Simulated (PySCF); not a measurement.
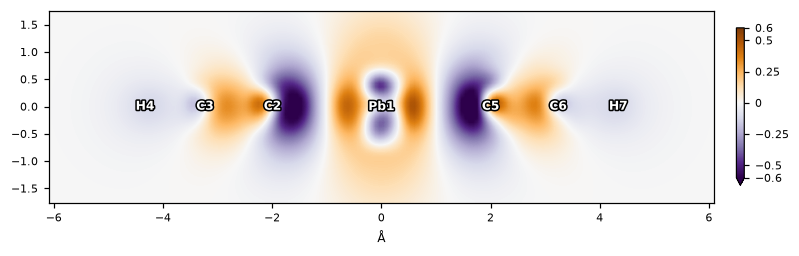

The picture shows: C4H2Pb (charge +2). The LUMO on a plane that holds the molecular axis (values in Å⁻³ᐟ²; the overall sign is arbitrary).

Core potentials replace the inner electrons of Pb.

Computed with RKS BP86, Pb def2-SVP with ECP60, C def2-SVP, H def2-SVP; non-relativistic Hamiltonian with scalar-relativistic core potentials where named; density fitting in PySCF 2.14.0.

```xyz
7

Pb    0.0000    0.0000    0.0000
C     0.0000    0.0000    1.9975
C     0.0000    0.0000    3.2338
H     0.0000    0.0000    4.3343
C     0.0000    0.0000   -1.9975
C     0.0000    0.0000   -3.2338
H     0.0000    0.0000   -4.3343
```

Where does this orbital lie, and at what energy?

It lies mainly on Pb1 (about 40 %), C2 (about 25 %) and C5 (about 25 %); it is of σ type; it is gerade (even under inversion). Its energy is −14.78 eV.

The PySCF run behind this (7 atoms in its input) took 8.3 s (wall time) on 2 threads of Arm Neoverse V1. The host was shared with other jobs.
